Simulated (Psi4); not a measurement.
**C3H7B (SMILES C=CBC) at PBE/6-311G(d,p) (sweep point 6)**

Aim: the vertical ionisation energy of C3H7B at PBE/6-311G** (sweep point 6), from 2 runs. 

Program for the calculation: Psi4 1.11.

5 further runs of the same task are left out: 4 that didn't finish, 1 set aside as unsound or not needed.

## 1. Starting point

C3H7B: 11 atoms, total charge 0, spin state singlet. SMILES: `C=CBC`. Geometry: relaxed at PBE0-D4/def2-TZVP. This is one conformer, not always the lowest.

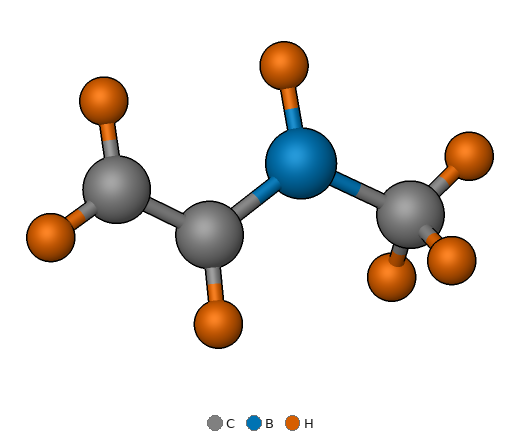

The structure, seen from a chosen angle (carbon grey, boron blue, hydrogen orange).

## 2. A single-point energy at PBE/6-311G(d,p) (sweep point 6)

calc.dat

```
memory 1.6 GB

molecule geom {
  0 1
  C     -1.811200     0.396800     0.970100
  C     -0.942800    -0.124700     0.097600
  B      0.556800     0.239600     0.148600
  C      1.587000    -0.368900    -0.853000
  H     -2.871700     0.158400     0.964800
  H     -1.475800     1.092700     1.734300
  H     -1.331100    -0.818800    -0.648500
  H      0.894500     1.017600     1.001800
  H      1.279900    -0.144300    -1.882900
  H      2.618100    -0.040700    -0.722200
  H      1.561700    -1.464800    -0.790200
  units angstrom
  symmetry c1
}

set {
  basis 6-311G**
  reference rks
  puream true
  scf_type pk
  dft_radial_points 99
  dft_spherical_points 590
}

e_tot, wfn = energy("pbe", return_wfn=True)
```

Launch:

```
$ psi4 -i calc.dat -o calc.out -n 1
```

calc.out:

```text
[...]
  Running in c1 symmetry.
[...]
  Nuclear repulsion =   98.722250610762131
[...]
  Multiplicity = 1
[...]
  Nalpha       = 15
  Nbeta        = 15
[...]
    Number of basis functions: 114
[...]
   @RKS iter   1:  -142.55972705716235   -1.70166e-01   9.39285e-03 DIIS/ADIIS
[...]
   @RKS iter   9:  -143.17006299180676   -8.01061e-08   9.17700e-07 DIIS
[...]
    Orbital Energies [Eh]
    ---------------------
    Doubly Occupied:
       1A     -9.894415     2A     -9.866211     3A     -9.849522
       4A     -6.485913     5A     -0.696978     6A     -0.627964
       7A     -0.521230     8A     -0.440120     9A     -0.389540
      10A     -0.369111    11A     -0.352475    12A     -0.333794
      13A     -0.277763    14A     -0.266204    15A     -0.261303
[...]
  @RKS Final Energy:  -143.17006299180676
   => Energetics <=
    Nuclear Repulsion Energy =             98.7222506107621314
    One-Electron Energy =                -386.2599886390560187
    Two-Electron Energy =                 167.0836343922200058
    DFT Exchange-Correlation Energy =     -22.7159593557328598
    Empirical Dispersion Energy =           0.0000000000000000
    VV10 Nonlocal Energy =                  0.0000000000000000
    Total Energy =                       -143.1700629918067591
[...]
 Multipole Moments:
 ------------------------------------------------------------------------------------
     Multipole            Electronic (a.u.)      Nuclear  (a.u.)        Total (a.u.)
 ------------------------------------------------------------------------------------
 L = 1.  Multiply by 2.5417464519 to convert [e a0] to [Debye]
 Dipole X            :         -1.1462149            0.8485777           -0.2976372
 Dipole Y            :          0.4164842           -0.5481407           -0.1316565
 Dipole Z            :          0.7861736           -0.8643149           -0.0781413
 Magnitude           :                                                    0.3347049
[...]
```

Run time: 19 s. Hardware: 1 thread of Intel Xeon 6975P-C (Granite Rapids), shared host; peak memory 0.69 GiB.

## 3. The doublet cation at the same level

c3h7b.inp

```
memory 1600 MB

molecule system {
  1 2
  C     -1.811200     0.396800     0.970100
  C     -0.942800    -0.124700     0.097600
  B      0.556800     0.239600     0.148600
  C      1.587000    -0.368900    -0.853000
  H     -2.871700     0.158400     0.964800
  H     -1.475800     1.092700     1.734300
  H     -1.331100    -0.818800    -0.648500
  H      0.894500     1.017600     1.001800
  H      1.279900    -0.144300    -1.882900
  H      2.618100    -0.040700    -0.722200
  H      1.561700    -1.464800    -0.790200
  symmetry c1
}

set basis 6-311G**
set reference uks
set puream true
set scf_type pk
set dft_radial_points 99
set dft_spherical_points 590
set maxiter 100

e_tot = energy('pbe')
```

Launch:

```
$ psi4 c3h7b.inp c3h7b.out -n 1
```

c3h7b.out:

```text
[...]
  Running in c1 symmetry.
[...]
  Nuclear repulsion =   98.722250610762131
[...]
  Multiplicity = 2
[...]
  Nalpha       = 15
  Nbeta        = 14
[...]
    Number of basis functions: 114
[...]
   @UKS iter   1:  -142.38022001863203    9.34089e-03   7.75287e-03 DIIS/ADIIS
[...]
   @UKS iter  29:  -142.79169003679715   -2.72815e-07   3.94788e-07 DIIS
[...]
   @S^2 Observed:                7.532744170E-01
[...]
    Orbital Energies [Eh]
    ---------------------
    Alpha Occupied:
       1A    -10.153366     2A    -10.138382     3A    -10.068122
       4A     -6.742849     5A     -0.960614     6A     -0.846953
       7A     -0.763663     8A     -0.688712     9A     -0.631990
      10A     -0.604041    11A     -0.565737    12A     -0.556097
      13A     -0.523567    14A     -0.512946    15A     -0.510359
    Alpha Virtual:
      16A     -0.336549    17A     -0.226272    18A     -0.141147
      19A     -0.130494    20A     -0.118440    21A     -0.091722
      22A     -0.071594    23A     -0.067967    24A     -0.040699
      25A     -0.005531    26A      0.013927    27A      0.034834
[...]
  @UKS Final Energy:  -142.79169003679715
   => Energetics <=
    Nuclear Repulsion Energy =             98.7222506107621314
    One-Electron Energy =                -379.0719505950291932
    Two-Electron Energy =                 159.9666334421870602
    DFT Exchange-Correlation Energy =     -22.4086234947171050
    Empirical Dispersion Energy =           0.0000000000000000
    VV10 Nonlocal Energy =                  0.0000000000000000
    Total Energy =                       -142.7916900367971493
[...]
 Multipole Moments:
 ------------------------------------------------------------------------------------
     Multipole            Electronic (a.u.)      Nuclear  (a.u.)        Total (a.u.)
 ------------------------------------------------------------------------------------
 L = 1.  Multiply by 2.5417464519 to convert [e a0] to [Debye]
 Dipole X            :         -1.2913530            0.8485777           -0.4427753
 Dipole Y            :          0.5948666           -0.5481407            0.0467259
 Dipole Z            :          1.0092238           -0.8643149            0.1449089
 Magnitude           :                                                    0.4682220
[...]
```

It took 71 s on 1 thread of Intel Xeon 6975P-C (Granite Rapids), shared host; peak memory 0.69 GiB.

## 4. Results

Level: PBE/6-311G** (sweep point 6).

```
                                          quantity          value
                       singlet C3H7B: total energy  -143.17006 Eh
                      singlet C3H7B: dipole moment         0.85 D
                        singlet C3H7B: HOMO energy       -7.11 eV
                        singlet C3H7B: LUMO energy       -2.53 eV
                      singlet C3H7B: HOMO–LUMO gap        4.58 eV
                      doublet cation: total energy  -142.79169 Eh
doublet cation: HOMO energy (highest over α and β)      -13.48 eV
 doublet cation: LUMO energy (lowest over α and β)      -13.40 eV
                              doublet cation: ⟨S²⟩          0.753
vertical ionisation energy (to the doublet cation)      10.296 eV
```

What this shows: The vertical ionisation energy comes to 10.30 eV (993 kJ/mol). The negative HOMO energy of the first species, 7.11 eV, lies 3.19 eV below that difference.
